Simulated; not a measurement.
# Run report: CH₇AlOS, molecular dynamics (part 1 of 5)

System: CH₇AlOS.
Method: RKS PBE/def2-SVP.

It belongs to a series of runs on one base structure; here: dynamics from the highest image of the converged band. Figures and captions count atoms from 1; the log counts them from 0 in places.

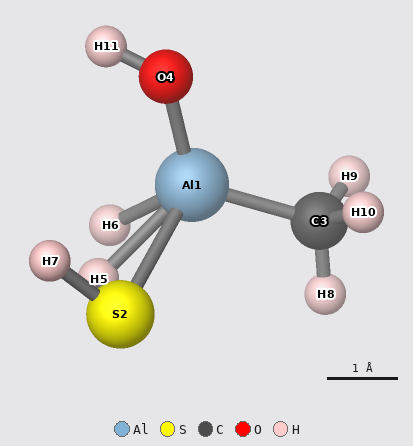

**Figure 1.** The input geometry (ball-and-stick view, seen at a tilt; atoms are numbered from 1 in the order of the input). Sticks mark near contacts. Bond lengths as drawn: Al–C 1.95 Å, Al–H 1.72 to 1.92 Å, Al–O 1.73 Å, Al–S 2.48 Å, C–H 1.11 Å, H–O 0.97 Å and H–S 1.36 to 1.59 Å.

Input
```yaml
crystal:
  periodic: [false, false, false]
  atoms:
    - { symbol: Al, position_ang: [0.103709, -0.343618, 0.091177] }
    - { symbol: S, position_ang: [1.290892, 1.832844, -0.06052] }
    - { symbol: C, position_ang: [-1.782217, -0.001148, -0.270842] }
    - { symbol: O, position_ang: [0.602625, -1.302478, 1.440453] }
    - { symbol: H, position_ang: [1.381324, 0.567251, -1.017394] }
    - { symbol: H, position_ang: [1.086582, -0.567425, -1.304455] }
    - { symbol: H, position_ang: [2.384711, 1.384684, 0.618634] }
    - { symbol: H, position_ang: [-1.936252, 0.693418, -1.121997] }
    - { symbol: H, position_ang: [-2.320935, -0.94363, -0.501399] }
    - { symbol: H, position_ang: [-2.260116, 0.448448, 0.624757] }
    - { symbol: H, position_ang: [1.449776, -1.768446, 1.501787] }
basis:
  gaussian: { orbitals: def2-SVP }
hamiltonian:
  xc: pbe
md:
  timestep: 0.5
  n_steps: 200
  ensemble: nve
  temperature: 300.0
  initial_velocities: maxwell_boltzmann
  seed: 8532
```

Command:
```bash
dft run input.yaml --threads 2 --pin off --max-ram 3072MiB --backend cpu --events-out ev --progress --plain --runs-dir out
```

The program's output
```
Engine: dft, x86_64-unknown-linux-gnu
Functional definition: PBE
  parameter kappa = 0.804
  parameter beta = 0.06672455060314922
  exchange = pbe_x(kappa = kappa, mu = beta*pi^2/3)
  correlation = pbe_c(beta = beta)
1105 factors; their error is unknown
mean field evaluation 1: about -20598.0300 eV, gradient 7.9e1 eV
mean field evaluation 2: about -20517.2057 eV, gradient 1.9e2 eV
mean field evaluation 4: about -20610.7653 eV, gradient 1.9e1 eV
mean field evaluation 8: about -20611.5375 eV, gradient 1.5e-1 eV
mean field evaluation 16: about -20611.4830 eV, gradient 3.6e-4 eV
mean field -20611.48298850 eV, -757.4580288625 hartree, gradient 2.1e-5 eV, S^2 0.000000; 0 other end points of the search recorded, 0 dependent functions left out
the calculation of the forces begins
reference -20611.48302725 eV, -757.4580302866 hartree; 25, 25 occupied and 74, 74 virtual orbitals, 1105 factors
md step     0: t =     0.00 fs  T =   300.0 K  F+E_penalty+E_count = -20611.48298850 eV  E_kin = 0.349002 eV  conserved = -20611.13398651 eV  (27 SCF iters)
these checks for a lower state are left out or cut short: starts, cluster_reference, orbital_swaps, neighbouring_geometries, increment
1105 factors; their error is unknown
mean field -20611.47219755 eV, -757.4576323022 hartree, gradient 8.1e-6 eV, S^2 0.000000; 0 other end points of the search recorded, 0 dependent functions left out
the calculation of the forces begins
reference -20611.47223635 eV, -757.4576337280 hartree; 25, 25 occupied and 74, 74 virtual orbitals, 1105 factors
md step     1: t =     0.50 fs  T =   291.0 K  F+E_penalty+E_count = -20611.47219755 eV  E_kin = 0.338474 eV  conserved = -20611.13372348 eV  (31 SCF iters)
[... from here on the SCF iterations and repeated set-up lines of each step are left out, up to the last step ...]
md step     2: t =     1.00 fs  T =   266.9 K  F+E_penalty+E_count = -20611.44359884 eV  E_kin = 0.310485 eV  conserved = -20611.13311393 eV  (31 SCF iters)
md step     3: t =     1.50 fs  T =   235.7 K  F+E_penalty+E_count = -20611.40662816 eV  E_kin = 0.274237 eV  conserved = -20611.13239103 eV  (32 SCF iters)
md step     4: t =     2.00 fs  T =   206.9 K  F+E_penalty+E_count = -20611.37253355 eV  E_kin = 0.240721 eV  conserved = -20611.13181220 eV  (32 SCF iters)
md step     5: t =     2.50 fs  T =   188.0 K  F+E_penalty+E_count = -20611.35032590 eV  E_kin = 0.218746 eV  conserved = -20611.13158022 eV  (32 SCF iters)
md step     6: t =     3.00 fs  T =   182.1 K  F+E_penalty+E_count = -20611.34361598 eV  E_kin = 0.211848 eV  conserved = -20611.13176758 eV  (32 SCF iters)
md step     7: t =     3.50 fs  T =   186.7 K  F+E_penalty+E_count = -20611.34949975 eV  E_kin = 0.217217 eV  conserved = -20611.13228279 eV  (32 SCF iters)
md step     8: t =     4.00 fs  T =   195.2 K  F+E_penalty+E_count = -20611.35998648 eV  E_kin = 0.227081 eV  conserved = -20611.13290538 eV  (31 SCF iters)
md step     9: t =     4.50 fs  T =   199.5 K  F+E_penalty+E_count = -20611.36544183 eV  E_kin = 0.232074 eV  conserved = -20611.13336797 eV  (32 SCF iters)
md step    10: t =     5.00 fs  T =   193.7 K  F+E_penalty+E_count = -20611.35876698 eV  E_kin = 0.225312 eV  conserved = -20611.13345484 eV  (32 SCF iters)
md step    11: t =     5.50 fs  T =   176.7 K  F+E_penalty+E_count = -20611.33871492 eV  E_kin = 0.205606 eV  conserved = -20611.13310855 eV  (32 SCF iters)
md step    12: t =     6.00 fs  T =   153.2 K  F+E_penalty+E_count = -20611.31068002 eV  E_kin = 0.178177 eV  conserved = -20611.13250319 eV  (31 SCF iters)
md step    13: t =     6.50 fs  T =   130.6 K  F+E_penalty+E_count = -20611.28396162 eV  E_kin = 0.151982 eV  conserved = -20611.13197995 eV  (32 SCF iters)
md step    14: t =     7.00 fs  T =   115.9 K  F+E_penalty+E_count = -20611.26661694 eV  E_kin = 0.134804 eV  conserved = -20611.13181257 eV  (32 SCF iters)
md step    15: t =     7.50 fs  T =   111.2 K  F+E_penalty+E_count = -20611.26136505 eV  E_kin = 0.129365 eV  conserved = -20611.13199992 eV  (32 SCF iters)
md step    16: t =     8.00 fs  T =   114.5 K  F+E_penalty+E_count = -20611.26550471 eV  E_kin = 0.133189 eV  conserved = -20611.13231563 eV  (31 SCF iters)
md step    17: t =     8.50 fs  T =   121.8 K  F+E_penalty+E_count = -20611.27418109 eV  E_kin = 0.141641 eV  conserved = -20611.13254039 eV  (30 SCF iters)
md step    18: t =     9.00 fs  T =   129.9 K  F+E_penalty+E_count = -20611.28371124 eV  E_kin = 0.151099 eV  conserved = -20611.13261212 eV  (32 SCF iters)
md step    19: t =     9.50 fs  T =   137.6 K  F+E_penalty+E_count = -20611.29271432 eV  E_kin = 0.160123 eV  conserved = -20611.13259130 eV  (32 SCF iters)
md step    20: t =    10.00 fs  T =   145.1 K  F+E_penalty+E_count = -20611.30135705 eV  E_kin = 0.168799 eV  conserved = -20611.13255783 eV  (32 SCF iters)
md step    21: t =    10.50 fs  T =   152.7 K  F+E_penalty+E_count = -20611.31017692 eV  E_kin = 0.177630 eV  conserved = -20611.13254668 eV  (32 SCF iters)
md step    22: t =    11.00 fs  T =   160.7 K  F+E_penalty+E_count = -20611.31947907 eV  E_kin = 0.186930 eV  conserved = -20611.13254897 eV  (32 SCF iters)
md step    23: t =    11.50 fs  T =   169.2 K  F+E_penalty+E_count = -20611.32936502 eV  E_kin = 0.196816 eV  conserved = -20611.13254923 eV  (32 SCF iters)
md step    24: t =    12.00 fs  T =   178.2 K  F+E_penalty+E_count = -20611.33988487 eV  E_kin = 0.207325 eV  conserved = -20611.13256037 eV  (32 SCF iters)
md step    25: t =    12.50 fs  T =   187.6 K  F+E_penalty+E_count = -20611.35083429 eV  E_kin = 0.218214 eV  conserved = -20611.13262012 eV  (32 SCF iters)
md step    26: t =    13.00 fs  T =   196.5 K  F+E_penalty+E_count = -20611.36127748 eV  E_kin = 0.228539 eV  conserved = -20611.13273818 eV  (31 SCF iters)
md step    27: t =    13.50 fs  T =   203.4 K  F+E_penalty+E_count = -20611.36952635 eV  E_kin = 0.236680 eV  conserved = -20611.13284615 eV  (32 SCF iters)
md step    28: t =    14.00 fs  T =   207.5 K  F+E_penalty+E_count = -20611.37420285 eV  E_kin = 0.241370 eV  conserved = -20611.13283268 eV  (31 SCF iters)
md step    29: t =    14.50 fs  T =   209.0 K  F+E_penalty+E_count = -20611.37577283 eV  E_kin = 0.243097 eV  conserved = -20611.13267535 eV  (31 SCF iters)
md step    30: t =    15.00 fs  T =   209.9 K  F+E_penalty+E_count = -20611.37669158 eV  E_kin = 0.244168 eV  conserved = -20611.13252400 eV  (31 SCF iters)
md step    31: t =    15.50 fs  T =   211.9 K  F+E_penalty+E_count = -20611.37913703 eV  E_kin = 0.246559 eV  conserved = -20611.13257761 eV  (31 SCF iters)
md step    32: t =    16.00 fs  T =   214.3 K  F+E_penalty+E_count = -20611.38217831 eV  E_kin = 0.249325 eV  conserved = -20611.13285318 eV  (31 SCF iters)
md step    33: t =    16.50 fs  T =   213.6 K  F+E_penalty+E_count = -20611.38159653 eV  E_kin = 0.248456 eV  conserved = -20611.13314036 eV  (30 SCF iters)
md step    34: t =    17.00 fs  T =   206.1 K  F+E_penalty+E_count = -20611.37298583 eV  E_kin = 0.239787 eV  conserved = -20611.13319881 eV  (32 SCF iters)
md step    35: t =    17.50 fs  T =   191.2 K  F+E_penalty+E_count = -20611.35534566 eV  E_kin = 0.222389 eV  conserved = -20611.13295643 eV  (32 SCF iters)
md step    36: t =    18.00 fs  T =   171.7 K  F+E_penalty+E_count = -20611.33226845 eV  E_kin = 0.199744 eV  conserved = -20611.13252451 eV  (29 SCF iters)
md step    37: t =    18.50 fs  T =   153.2 K  F+E_penalty+E_count = -20611.31035276 eV  E_kin = 0.178262 eV  conserved = -20611.13209048 eV  (32 SCF iters)
md step    38: t =    19.00 fs  T =   141.4 K  F+E_penalty+E_count = -20611.29634107 eV  E_kin = 0.164525 eV  conserved = -20611.13181567 eV  (32 SCF iters)
md step    39: t =    19.50 fs  T =   139.9 K  F+E_penalty+E_count = -20611.29455834 eV  E_kin = 0.162769 eV  conserved = -20611.13178889 eV  (32 SCF iters)
md step    40: t =    20.00 fs  T =   149.1 K  F+E_penalty+E_count = -20611.30545753 eV  E_kin = 0.173438 eV  conserved = -20611.13201965 eV  (32 SCF iters)
md step    41: t =    20.50 fs  T =   165.9 K  F+E_penalty+E_count = -20611.32543865 eV  E_kin = 0.192991 eV  conserved = -20611.13244789 eV  (31 SCF iters)
md step    42: t =    21.00 fs  T =   184.7 K  F+E_penalty+E_count = -20611.34783596 eV  E_kin = 0.214886 eV  conserved = -20611.13294983 eV  (31 SCF iters)
md step    43: t =    21.50 fs  T =   199.1 K  F+E_penalty+E_count = -20611.36494785 eV  E_kin = 0.231601 eV  conserved = -20611.13334705 eV  (32 SCF iters)
md step    44: t =    22.00 fs  T =   204.1 K  F+E_penalty+E_count = -20611.37089684 eV  E_kin = 0.237456 eV  conserved = -20611.13344120 eV  (32 SCF iters)
md step    45: t =    22.50 fs  T =   199.1 K  F+E_penalty+E_count = -20611.36467275 eV  E_kin = 0.231566 eV  conserved = -20611.13310660 eV  (32 SCF iters)
md step    46: t =    23.00 fs  T =   188.6 K  F+E_penalty+E_count = -20611.35188448 eV  E_kin = 0.219462 eV  conserved = -20611.13242274 eV  (31 SCF iters)
md step    47: t =    23.50 fs  T =   181.9 K  F+E_penalty+E_count = -20611.34329959 eV  E_kin = 0.211570 eV  conserved = -20611.13172928 eV  (32 SCF iters)
md step    48: t =    24.00 fs  T =   187.5 K  F+E_penalty+E_count = -20611.34958232 eV  E_kin = 0.218127 eV  conserved = -20611.13145540 eV  (32 SCF iters)
md step    49: t =    24.50 fs  T =   209.0 K  F+E_penalty+E_count = -20611.37489324 eV  E_kin = 0.243102 eV  conserved = -20611.13179096 eV  (32 SCF iters)
md step    50: t =    25.00 fs  T =   242.0 K  F+E_penalty+E_count = -20611.41409522 eV  E_kin = 0.281572 eV  conserved = -20611.13252355 eV  (32 SCF iters)
md step    51: t =    25.50 fs  T =   277.4 K  F+E_penalty+E_count = -20611.45587746 eV  E_kin = 0.322654 eV  conserved = -20611.13322366 eV  (32 SCF iters)
md step    52: t =    26.00 fs  T =   305.7 K  F+E_penalty+E_count = -20611.48917070 eV  E_kin = 0.355605 eV  conserved = -20611.13356596 eV  (32 SCF iters)
md step    53: t =    26.50 fs  T =   322.1 K  F+E_penalty+E_count = -20611.50820752 eV  E_kin = 0.374728 eV  conserved = -20611.13348001 eV  (31 SCF iters)
md step    54: t =    27.00 fs  T =   327.3 K  F+E_penalty+E_count = -20611.51383424 eV  E_kin = 0.380741 eV  conserved = -20611.13309292 eV  (31 SCF iters)
md step    55: t =    27.50 fs  T =   325.9 K  F+E_penalty+E_count = -20611.51173054 eV  E_kin = 0.379128 eV  conserved = -20611.13260258 eV  (30 SCF iters)
md step    56: t =    28.00 fs  T =   324.2 K  F+E_penalty+E_count = -20611.50938428 eV  E_kin = 0.377196 eV  conserved = -20611.13218841 eV  (30 SCF iters)
md step    57: t =    28.50 fs  T =   327.7 K  F+E_penalty+E_count = -20611.51324103 eV  E_kin = 0.381265 eV  conserved = -20611.13197633 eV  (30 SCF iters)
md step    58: t =    29.00 fs  T =   339.2 K  F+E_penalty+E_count = -20611.52666992 eV  E_kin = 0.394641 eV  conserved = -20611.13202892 eV  (30 SCF iters)
md step    59: t =    29.50 fs  T =   358.1 K  F+E_penalty+E_count = -20611.54897585 eV  E_kin = 0.416642 eV  conserved = -20611.13233364 eV  (31 SCF iters)
md step    60: t =    30.00 fs  T =   380.7 K  F+E_penalty+E_count = -20611.57565855 eV  E_kin = 0.442874 eV  conserved = -20611.13278459 eV  (31 SCF iters)
md step    61: t =    30.50 fs  T =   401.4 K  F+E_penalty+E_count = -20611.60014044 eV  E_kin = 0.466954 eV  conserved = -20611.13318597 eV  (30 SCF iters)
md step    62: t =    31.00 fs  T =   415.6 K  F+E_penalty+E_count = -20611.61680646 eV  E_kin = 0.483486 eV  conserved = -20611.13332036 eV  (30 SCF iters)
md step    63: t =    31.50 fs  T =   422.2 K  F+E_penalty+E_count = -20611.62420808 eV  E_kin = 0.491111 eV  conserved = -20611.13309703 eV  (29 SCF iters)
md step    64: t =    32.00 fs  T =   424.2 K  F+E_penalty+E_count = -20611.62622005 eV  E_kin = 0.493537 eV  conserved = -20611.13268274 eV  (29 SCF iters)
md step    65: t =    32.50 fs  T =   427.2 K  F+E_penalty+E_count = -20611.62940488 eV  E_kin = 0.496979 eV  conserved = -20611.13242636 eV  (29 SCF iters)
md step    66: t =    33.00 fs  T =   434.4 K  F+E_penalty+E_count = -20611.63788557 eV  E_kin = 0.505341 eV  conserved = -20611.13254417 eV  (29 SCF iters)
md step    67: t =    33.50 fs  T =   444.7 K  F+E_penalty+E_count = -20611.65023052 eV  E_kin = 0.517343 eV  conserved = -20611.13288801 eV  (30 SCF iters)
md step    68: t =    34.00 fs  T =   454.3 K  F+E_penalty+E_count = -20611.66155490 eV  E_kin = 0.528453 eV  conserved = -20611.13310206 eV  (30 SCF iters)
md step    69: t =    34.50 fs  T =   460.4 K  F+E_penalty+E_count = -20611.66863151 eV  E_kin = 0.535641 eV  conserved = -20611.13299026 eV  (30 SCF iters)
md step    70: t =    35.00 fs  T =   464.4 K  F+E_penalty+E_count = -20611.67287297 eV  E_kin = 0.540215 eV  conserved = -20611.13265817 eV  (30 SCF iters)
md step    71: t =    35.50 fs  T =   469.9 K  F+E_penalty+E_count = -20611.67900580 eV  E_kin = 0.546661 eV  conserved = -20611.13234496 eV  (30 SCF iters)
md step    72: t =    36.00 fs  T =   480.9 K  F+E_penalty+E_count = -20611.69164921 eV  E_kin = 0.559447 eV  conserved = -20611.13220209 eV  (30 SCF iters)
md step    73: t =    36.50 fs  T =   499.2 K  F+E_penalty+E_count = -20611.71296181 eV  E_kin = 0.580726 eV  conserved = -20611.13223532 eV  (30 SCF iters)
md step    74: t =    37.00 fs  T =   524.3 K  F+E_penalty+E_count = -20611.74236188 eV  E_kin = 0.609976 eV  conserved = -20611.13238600 eV  (30 SCF iters)
md step    75: t =    37.50 fs  T =   554.2 K  F+E_penalty+E_count = -20611.77729507 eV  E_kin = 0.644679 eV  conserved = -20611.13261656 eV  (29 SCF iters)
md step    76: t =    38.00 fs  T =   585.3 K  F+E_penalty+E_count = -20611.81383706 eV  E_kin = 0.680913 eV  conserved = -20611.13292381 eV  (27 SCF iters)
md step    77: t =    38.50 fs  T =   613.4 K  F+E_penalty+E_count = -20611.84692762 eV  E_kin = 0.713645 eV  conserved = -20611.13328266 eV  (29 SCF iters)
md step    78: t =    39.00 fs  T =   633.9 K  F+E_penalty+E_count = -20611.87100284 eV  E_kin = 0.737426 eV  conserved = -20611.13357678 eV  (29 SCF iters)
md step    79: t =    39.50 fs  T =   643.3 K  F+E_penalty+E_count = -20611.88196888 eV  E_kin = 0.748384 eV  conserved = -20611.13358518 eV  (29 SCF iters)
md step    80: t =    40.00 fs  T =   642.5 K  F+E_penalty+E_count = -20611.88055760 eV  E_kin = 0.747456 eV  conserved = -20611.13310169 eV  (30 SCF iters)
md step    81: t =    40.50 fs  T =   638.6 K  F+E_penalty+E_count = -20611.87509726 eV  E_kin = 0.742902 eV  conserved = -20611.13219575 eV  (29 SCF iters)
md step    82: t =    41.00 fs  T =   643.4 K  F+E_penalty+E_count = -20611.87991229 eV  E_kin = 0.748525 eV  conserved = -20611.13138752 eV  (29 SCF iters)
md step    83: t =    41.50 fs  T =   667.0 K  F+E_penalty+E_count = -20611.90727982 eV  E_kin = 0.775928 eV  conserved = -20611.13135150 eV  (29 SCF iters)
md step    84: t =    42.00 fs  T =   709.4 K  F+E_penalty+E_count = -20611.95758354 eV  E_kin = 0.825322 eV  conserved = -20611.13226173 eV  (29 SCF iters)
md step    85: t =    42.50 fs  T =   759.3 K  F+E_penalty+E_count = -20612.01692017 eV  E_kin = 0.883364 eV  conserved = -20611.13355596 eV  (29 SCF iters)
md step    86: t =    43.00 fs  T =   800.2 K  F+E_penalty+E_count = -20612.06536403 eV  E_kin = 0.930907 eV  conserved = -20611.13445748 eV  (29 SCF iters)
md step    87: t =    43.50 fs  T =   820.1 K  F+E_penalty+E_count = -20612.08863048 eV  E_kin = 0.954061 eV  conserved = -20611.13456960 eV  (29 SCF iters)
md step    88: t =    44.00 fs  T =   817.0 K  F+E_penalty+E_count = -20612.08444574 eV  E_kin = 0.950467 eV  conserved = -20611.13397903 eV  (29 SCF iters)
md step    89: t =    44.50 fs  T =   798.2 K  F+E_penalty+E_count = -20612.06161353 eV  E_kin = 0.928582 eV  conserved = -20611.13303175 eV  (29 SCF iters)
md step    90: t =    45.00 fs  T =   775.9 K  F+E_penalty+E_count = -20612.03477280 eV  E_kin = 0.902650 eV  conserved = -20611.13212290 eV  (29 SCF iters)
md step    91: t =    45.50 fs  T =   762.1 K  F+E_penalty+E_count = -20612.01812797 eV  E_kin = 0.886544 eV  conserved = -20611.13158379 eV  (29 SCF iters)
md step    92: t =    46.00 fs  T =   763.8 K  F+E_penalty+E_count = -20612.02014567 eV  E_kin = 0.888539 eV  conserved = -20611.13160648 eV  (29 SCF iters)
md step    93: t =    46.50 fs  T =   780.8 K  F+E_penalty+E_count = -20612.04051810 eV  E_kin = 0.908335 eV  conserved = -20611.13218351 eV  (29 SCF iters)
md step    94: t =    47.00 fs  T =   805.7 K  F+E_penalty+E_count = -20612.07034092 eV  E_kin = 0.937254 eV  conserved = -20611.13308668 eV  (29 SCF iters)
md step    95: t =    47.50 fs  T =   826.8 K  F+E_penalty+E_count = -20612.09579179 eV  E_kin = 0.961882 eV  conserved = -20611.13390985 eV  (28 SCF iters)
md step    96: t =    48.00 fs  T =   834.1 K  F+E_penalty+E_count = -20612.10454103 eV  E_kin = 0.970341 eV  conserved = -20611.13420006 eV  (29 SCF iters)
md step    97: t =    48.50 fs  T =   824.3 K  F+E_penalty+E_count = -20612.09263813 eV  E_kin = 0.958918 eV  conserved = -20611.13372053 eV  (29 SCF iters)
md step    98: t =    49.00 fs  T =   803.8 K  F+E_penalty+E_count = -20612.06777245 eV  E_kin = 0.935035 eV  conserved = -20611.13273791 eV  (28 SCF iters)
md step    99: t =    49.50 fs  T =   784.8 K  F+E_penalty+E_count = -20612.04496164 eV  E_kin = 0.913019 eV  conserved = -20611.13194235 eV  (29 SCF iters)
md step   100: t =    50.00 fs  T =   777.4 K  F+E_penalty+E_count = -20612.03627803 eV  E_kin = 0.904423 eV  conserved = -20611.13185494 eV  (30 SCF iters)
md step   101: t =    50.50 fs  T =   782.9 K  F+E_penalty+E_count = -20612.04316679 eV  E_kin = 0.910802 eV  conserved = -20611.13236483 eV  (30 SCF iters)
md step   102: t =    51.00 fs  T =   795.0 K  F+E_penalty+E_count = -20612.05786687 eV  E_kin = 0.924901 eV  conserved = -20611.13296608 eV  (30 SCF iters)
md step   103: t =    51.50 fs  T =   805.9 K  F+E_penalty+E_count = -20612.07084928 eV  E_kin = 0.937591 eV  conserved = -20611.13325860 eV  (30 SCF iters)
md step   104: t =    52.00 fs  T =   811.4 K  F+E_penalty+E_count = -20612.07705356 eV  E_kin = 0.943893 eV  conserved = -20611.13316083 eV  (30 SCF iters)
md step   105: t =    52.50 fs  T =   812.0 K  F+E_penalty+E_count = -20612.07744958 eV  E_kin = 0.944621 eV  conserved = -20611.13282870 eV  (30 SCF iters)
md step   106: t =    53.00 fs  T =   811.7 K  F+E_penalty+E_count = -20612.07683517 eV  E_kin = 0.944340 eV  conserved = -20611.13249477 eV  (30 SCF iters)
md step   107: t =    53.50 fs  T =   814.8 K  F+E_penalty+E_count = -20612.08027016 eV  E_kin = 0.947926 eV  conserved = -20611.13234460 eV  (30 SCF iters)
md step   108: t =    54.00 fs  T =   823.2 K  F+E_penalty+E_count = -20612.09012712 eV  E_kin = 0.957669 eV  conserved = -20611.13245800 eV  (29 SCF iters)
md step   109: t =    54.50 fs  T =   835.5 K  F+E_penalty+E_count = -20612.10478254 eV  E_kin = 0.971988 eV  conserved = -20611.13279437 eV  (29 SCF iters)
md step   110: t =    55.00 fs  T =   847.6 K  F+E_penalty+E_count = -20612.11925127 eV  E_kin = 0.986054 eV  conserved = -20611.13319746 eV  (29 SCF iters)
md step   111: t =    55.50 fs  T =   854.6 K  F+E_penalty+E_count = -20612.12767059 eV  E_kin = 0.994242 eV  conserved = -20611.13342891 eV  (29 SCF iters)
md step   112: t =    56.00 fs  T =   854.2 K  F+E_penalty+E_count = -20612.12698531 eV  E_kin = 0.993704 eV  conserved = -20611.13328087 eV  (29 SCF iters)
```

Cost: the PBE/def2-SVP dynamics run behind this (11 atoms in its input) needed 3.6 min of wall time on 2 threads of AMD EPYC 9R14 (Zen 4), with a peak memory of 0.14 GiB. The host was shared, and the program was a development build.
